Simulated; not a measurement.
**Run report: NiBi, single-point calculation**

NiBi (P6₃/mmc, 4 atoms in the cell), computed with DFT, PBE, plane waves, PAW.

The structure was built on a prototype by a generator; it need not be a known phase. The run did not end well. Figures and captions count atoms from 1; the log counts them from 0 in places.

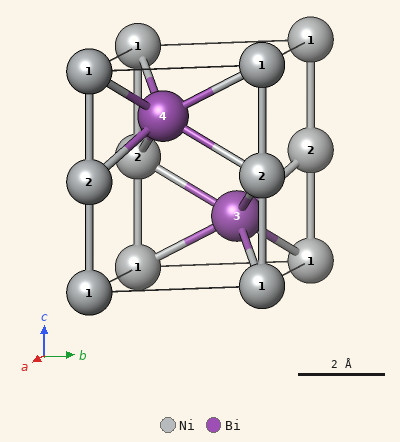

**Figure 1.** The structure (ball-and-stick view of the cell of the calculation, seen slightly off an axis; atoms are numbered from 1 in the order of the input). An atom can appear more than once, as a periodic image. Near neighbours in the periodic cell (some may lie outside the picture): Ni has 6 Bi at 2.75 Å and 2 Ni at 2.62 Å; Bi has 6 Ni at 2.75 Å.

## What the run reported

| quantity | value |
| --- | --- |
| outcome | stopped at the time limit |
| space group (tolerance 0.01 Å) | P6₃/mmc (194) |
| hardware | 2 threads of Arm Neoverse V1, 24 GiB of memory available, shared host |
| wall time | 1.8 min (CPU time 3.5 min) |
| peak memory | 1.4 GiB |

## What went wrong

Settings chosen away from the usual ones: crystal.symmetry = {"detect": false}. The run was cut off by its time limit, so the output is incomplete. The program warns: cancelled by the caller after 10 completed SCF iterations.

## The input
```yaml
crystal:
  lattice:
    - [4.18171282458, 0.0, 0.0]
    - [-2.09085641229, 3.621469537417, 0.0]
    - [0.0, 0.0, 5.2466831245]
  atoms:
    - { symbol: Ni, position: [0.0, 0.0, 0.0], spin: 0.8 }
    - { symbol: Ni, position: [0.0, 0.0, 0.5], spin: 0.8 }
    - { symbol: Bi, position: [0.3333333333333, 0.6666666666667, 0.25] }
    - { symbol: Bi, position: [0.6666666666667, 0.3333333333333, 0.75] }
  symmetry: { detect: false }
basis:
  ecutwfc: 420
  ecutrho_ratio: 4
kpoints:
  mp_grid: { grid: [10, 10, 6] }
hamiltonian:
  xc: pbe
scf:
  occupations: { method: gaussian, width: 0.05 }
output:
  forces: true
  stress: true
  write_density: true
  write_potential: true
  elf: true
  volumetric_format: npy
magnetization:
  spin_polarized: true
```

Launched with:
```bash
dft run input.yaml --threads 2 --pin off --max-ram 2662MiB --backend cpu --events-out ev --progress --plain --runs-dir out
```

## The program's output
```
Engine: dft, aarch64-unknown-linux-gnu
Pseudopotentials: kind: paw
Pseudopotential: Ni, paw, valence charge 18, recommended cutoff 420 eV (normal), Ni.paw
Pseudopotential: Bi, paw, valence charge 15, recommended cutoff 420 eV (normal), Bi.paw
Functional definition: PBE
  parameter kappa = 0.804
  parameter beta = 0.06672455060314922
  exchange = pbe_x(kappa = kappa, mu = beta*pi^2/3)
  correlation = pbe_c(beta = beta)
Crystal: 4 atoms, lattice volume = 79.455 Å³
Basis set: ecut = 420 eV, 1547 PW (Γ), exchange–correlation on 60×60×72 points (8 copies of the dense FFT grid, shifted against one another)
Bands: 41, of which v1, the nominal top of the filled ones, is band 33 counted from 1 (32 counted from 0)
Symmetry: 1 space group operations
k-points: 304 of 600 (time reversal used)
Non-local potential: Ni, projectors of the file, l = 0: 3, l = 1: 2, l = 2: 3, l = 3: 1
Non-local potential: Bi, projectors of the file, l = 0: 2, l = 1: 2, l = 2: 2, l = 3: 2
PAW form: soft (Blöchl's): semilocal exchange-correlation on the pseudo side does not see the compensation charge
PAW one-centre angular grid: Ni, 590 points (default); XC on 64 Gauss nodes
PAW one-centre angular grid: Bi, 590 points (default); XC on 64 Gauss nodes
Initial density: superposition of atomic densities (chi_scale 0.1, normalization cell)
Starting moments: Σ|m| = 1.6 μB on 2 of 4 sites
Initial wavefunctions: pseudopotential atomic-orbital guess
Functional: x = pbe(κ = 0.804, μ = 0.2195149727645171), c = pbe(β = 0.06672455060314922)
SCF iter   1: F=—  HF=-36468.655193 eV  |F-HF|=—  |Δ(HF+E_count)|=         —  Δρ=7.10e-2 (↑2.06e-2 ↓7.10e-2)  dr2=3.54e0  dr2_m=1.34e0  M=0.381 μB ∫|m|=0.434 μB  β_m=0.30  ethr=3.10e-3  ⟨swp⟩=6.8  Hψ=97719  notcnv=0  defer=55
Mixer restart at iter 1: flushing history
preconditioner: auto → Kerker (q_TF=auto, 2.645 Å⁻¹)  [metal: Δε(μ)=0.015 eV  Ē_g=15.112 eV  σ=0.050 eV  W_gap=0.16  n_scr=22 (ndim 8)  ℏωp=29.5 eV  f_vac=0.000  D(μ)=2.57/eV (n_scr^D=22)]
spin=Collinear: Kerker preconditioning applied to the charge; magnetization (m = ρ↑ − ρ↓) channel mixes plain (no charge-response kernel on spin).
SCF iter   2: F=—  HF=-36470.737713 eV  |F-HF|=—  |Δ(HF+E_count)|=    2.08e0  Δρ=4.85e-2 (↑2.27e-2 ↓4.85e-2)  dr2=1.90e0  dr2_m=8.10e-1  M=0.304 μB ∫|m|=0.355 μB  β_m=0.65  ethr=3.10e-3  ⟨swp⟩=2.1  Hψ=37292  notcnv=0  defer=1699
SCF iter   3: F=—  HF=-36473.084526 eV  |F-HF|=—  |Δ(HF+E_count)|=    2.35e0  Δρ=4.61e-2 (↑2.63e-2 ↓4.61e-2)  dr2=3.78e0  dr2_m=7.45e-2  M=0.029 μB ∫|m|=0.071 μB  β_m=0.54  ethr=2.88e-3  ⟨swp⟩=2.7  Hψ=35776  notcnv=0  defer=1663
SCF iter   4: F=—  HF=-36472.291411 eV  |F-HF|=—  |Δ(HF+E_count)|=   7.93e-1  Δρ=1.37e-2 (↑7.07e-3 ↓1.37e-2)  dr2=1.30e-1  dr2_m=1.75e-2  M=-0.005 μB ∫|m|=0.020 μB  β_m=0.73  ethr=2.88e-3  ⟨swp⟩=3.0  Hψ=42752  notcnv=0  defer=1568
SCF iter   5: F=—  HF=-36472.579884 eV  |F-HF|=—  |Δ(HF+E_count)|=   2.88e-1  Δρ=7.17e-3 (↑7.17e-3 ↓5.56e-3)  dr2=6.86e-2  dr2_m=5.46e-4  M=0.018 μB ∫|m|=0.025 μB  β_m=0.87  ethr=1.97e-4  ⟨swp⟩=2.2  Hψ=52056  notcnv=0  defer=1568
SCF iter   6: F=—  HF=-36472.610310 eV  |F-HF|=—  |Δ(HF+E_count)|=   3.04e-2  Δρ=6.29e-3 (↑4.89e-3 ↓6.29e-3)  dr2=7.10e-2  dr2_m=4.22e-4  M=-0.006 μB ∫|m|=0.007 μB  β_m=0.93  ethr=1.04e-4  ⟨swp⟩=2.0  Hψ=28152  notcnv=0  defer=1568
SCF iter   7: F=—  HF=-36472.613414 eV  |F-HF|=—  |Δ(HF+E_count)|=   3.10e-3  Δρ=1.54e-3 (↑1.54e-3 ↓1.35e-3)  dr2=4.30e-3  dr2_m=4.81e-5  M=-0.005 μB ∫|m|=0.005 μB  β_m=0.72  ethr=1.04e-4  ⟨swp⟩=2.0  Hψ=34863  notcnv=0  defer=1568
SCF iter   8: F=—  HF=-36472.612892 eV  |F-HF|=—  |Δ(HF+E_count)|=   5.23e-4  Δρ=8.73e-4 (↑8.73e-4 ↓5.56e-4)  dr2=1.14e-3  dr2_m=3.08e-5  M=-0.004 μB ∫|m|=0.004 μB  β_m=0.81  ethr=6.52e-6  ⟨swp⟩=2.0  Hψ=37869  notcnv=0  defer=1556
SCF iter   9: F=—  HF=-36472.612935 eV  |F-HF|=—  |Δ(HF+E_count)|=   4.33e-5  Δρ=2.93e-4 (↑2.46e-4 ↓2.93e-4)  dr2=2.25e-4  dr2_m=6.94e-7  M=-0.000 μB ∫|m|=0.000 μB  β_m=0.90  ethr=1.73e-6  ⟨swp⟩=1.8  Hψ=26886  notcnv=0  defer=1556
SCF iter  10: F=—  HF=-36472.612963 eV  |F-HF|=—  |Δ(HF+E_count)|=   2.79e-5  Δρ=9.31e-5 (↑9.31e-5 ↓6.84e-5)  dr2=1.68e-5  dr2_m=2.37e-7  M=0.000 μB ∫|m|=0.000 μB  β_m=0.95  ethr=3.41e-7  ⟨swp⟩=2.0  Hψ=32726  notcnv=0  defer=1556
```

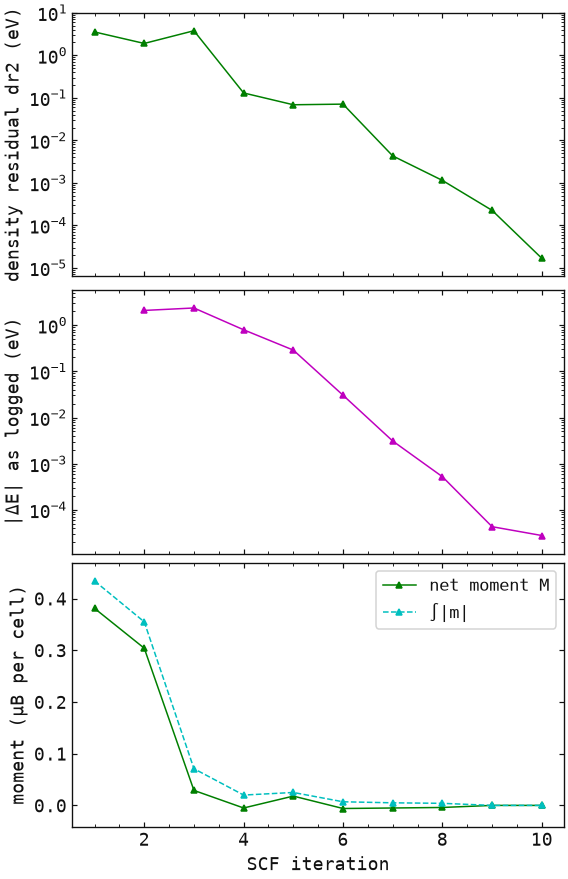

**Figure 2.** Convergence of the self-consistent field: density residual dr2, size of the energy change and magnetic moment against the SCF iteration. The run ended after 10 iterations. The net moment goes from 0.4 to 0.0 μB per cell, and ∫|m| falls to zero.

```
Error: SIGTERM received: cancelled by the caller after 10 completed SCF iterations
```
